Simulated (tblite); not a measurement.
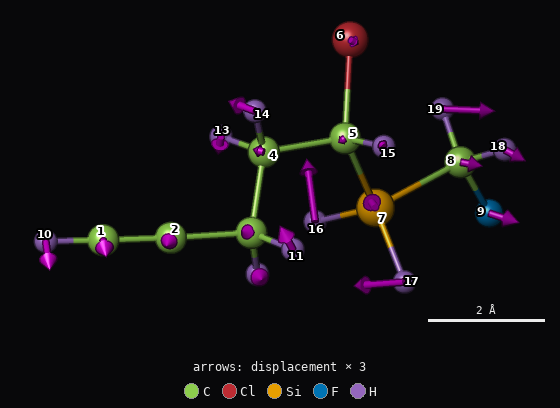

This is a relaxation of C6H10ClFSi. The starting structure is drawn; purple arrows show the displacements, magnified 3 times. The two geometries are superimposed by the best rigid fit.

Style: ball-and-stick. Shown from a free direction.

Method: GFN2-xTB geometry optimisation, gas phase (tblite). 

**Atoms of which element are displaced furthest, and by how much?**

Hydrogen: up to 0.42 Å, against 0.20 Å for fluorine.

**What did the optimiser do to the structure, and how much energy did it gain?**

After 115 geometry steps the energy has fallen by 35.1 kJ/mol. The largest move after the best rigid fit is that of an H atom, 0.42 Å. By element the largest moves are H 0.42 Å, F 0.20 Å, Si 0.17 Å, C 0.17 Å, Cl 0.07 Å. Among the contacts that change: C–Si 1.857 → 1.917 Å, C–C 1.488 → 1.532 Å, C–H 1.132 → 1.093 Å, C–Si 1.878 → 1.914 Å. Among the angles between lasting bonds that change: Cl–C–Si 113.1° → 105.9°, Si–C–H 107.3° → 113.2°, Si–C–H 107.9° → 112.3°. Cost: 1.8 s on 1 thread of Arm Neoverse N1, with other jobs on the host.
